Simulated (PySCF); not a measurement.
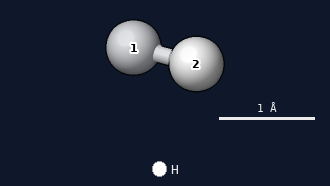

*The structure as given in the input (ball-and-stick view, seen at a tilt; atoms are numbered from 1 in the order of the input).*

Bond lengths as drawn: H–H 0.75 Å.

## H2: geometry relaxation

H2, computed with RKS PBE0-D4/def2-TZVP, density fitting (PySCF 2.14.0).

Input:
```python
import json, numpy as np
from pyscf import gto, scf, dft, mp, cc
EV, BOHR = 27.211386245988, 0.529177210903
mol = gto.M(atom="""
H 2.086484 0.166110 2.058260
H 1.949840 0.404288 2.752719
""", basis="def2-tzvp", charge=0, spin=0, max_memory=8670, verbose=0)
def mean_field(mol, dm=None):
    mf = dft.RKS(mol, xc="pbe0").density_fit()
    mf.conv_tol = 1e-9; mf.grids.level = 4
    mf.kernel(dm0=dm)
    if not mf.converged: mf = mf.newton().run(mf.mo_coeff, mf.mo_occ)
    assert mf.converged
    return mf
def d4(mol):
    from pyscf.dispersion.dftd4 import DFTD4Dispersion
    real = gto.M(atom=[(mol.atom_pure_symbol(i), mol.atom_coord(i)) for i in range(2)], unit='B', charge=mol.charge, spin=None, basis='def2-svp', verbose=0)
    r = DFTD4Dispersion(real, xc="pbe0", atm=True).get_dispersion(grad=True); return r["energy"], r["gradient"]
def energy_and_gradient(mol, dm=None):
    mf = mean_field(mol, dm); e, g = d4(mol)
    return mf, (mf.e_tot + e) * EV, (mf.nuc_grad_method().kernel()[:2] + g) * EV / BOHR
out = {}
# rational-function steps on a BFGS-updated Hessian; the first Hessian (eV/A^2) comes from GFN2-xTB
H = np.load("h0.npy"); x = mol.atom_coords(unit="A").ravel(); dm = old = None; trust = 0.2; steps = []
for it in range(90):
    mol.set_geom_(x.reshape(-1, 3), unit="A"); mf, e, g = energy_and_gradient(mol, dm); g = g.ravel(); dm = mf.make_rdm1()
    print(f"relax step {it + 1}: E = {e:.6f} eV, largest force component {abs(g).max():.4f} eV/A", flush=True); steps.append([e, x.reshape(-1, 3).tolist(), (-g).reshape(-1, 3).tolist()])
    if abs(g).max() < 0.008: out['converged'] = True; break
    if old is not None:
        s, z = x - old[0], g - old[1]
        if s @ z > 1e-8: H = H + np.outer(z, z) / (s @ z) - np.outer(H @ s, H @ s) / (s @ H @ s)
        trust = max(0.03, trust / 2) if e > old[2] + 1e-4 else min(0.35, trust * 1.3)
    w, V = np.linalg.eigh(H); w = np.maximum(abs(w), 0.08); f = V.T @ g; M = np.diag(np.append(w, 0.0)); M[-1, :-1] = M[:-1, -1] = f
    dx = V @ (-f / (w - np.linalg.eigvalsh(M)[0])); big = np.linalg.norm(dx.reshape(-1, 3), axis=1).max(); dx *= min(1, trust / big)
    old = (x, g, e); x = x + dx
out.update(energy=e, forces=steps[-1][2], positions=steps[-1][1], steps=steps)
out['s2'] = mf.spin_square()[0]; out['nelec'] = mol.nelec
print(f"Total energy {out['energy']:.6f} eV, <S^2> {out['s2']:.4f}")
json.dump(out, open("out.json", "w"), default=float)
```

Run as:
```bash
OMP_NUM_THREADS=4 python run.py
```

The program's output:
```
relax step 1: E = -31.790790 eV, largest force component 0.0248 eV/A
relax step 2: E = -31.790799 eV, largest force component 0.0031 eV/A
Total energy -31.790799 eV, <S^2> 0.0000
```

Trajectory as extended XYZ (Å, eV, eV/Å), 2 frames, from step=1 to step=2:
```
2
Properties=species:S:1:pos:R:3:forces:R:3 step=1 energy=-31.79079
H     2.0865    0.1661    2.0583   -0.0049   0.0085   0.0248
H     1.9498    0.4043    2.7527    0.0049  -0.0085  -0.0248
2
Properties=species:S:1:pos:R:3:forces:R:3 step=2 energy=-31.79080
H     2.0864    0.1662    2.0586    0.0006  -0.0011  -0.0031
H     1.9499    0.4042    2.7523   -0.0006   0.0011   0.0031
```

Key numbers:

| quantity | value |
| --- | --- |
| outcome | converged |
| total energy | −31.7908 eV |
| largest force (length of the vector) at the end | 0.003 eV/Å |
| hardware | 4 threads of Arm Neoverse V2, 23 GiB of memory available, shared host |
| wall time | 0.9 s (CPU time 1.1 s) |
| peak memory | 0.17 GiB |
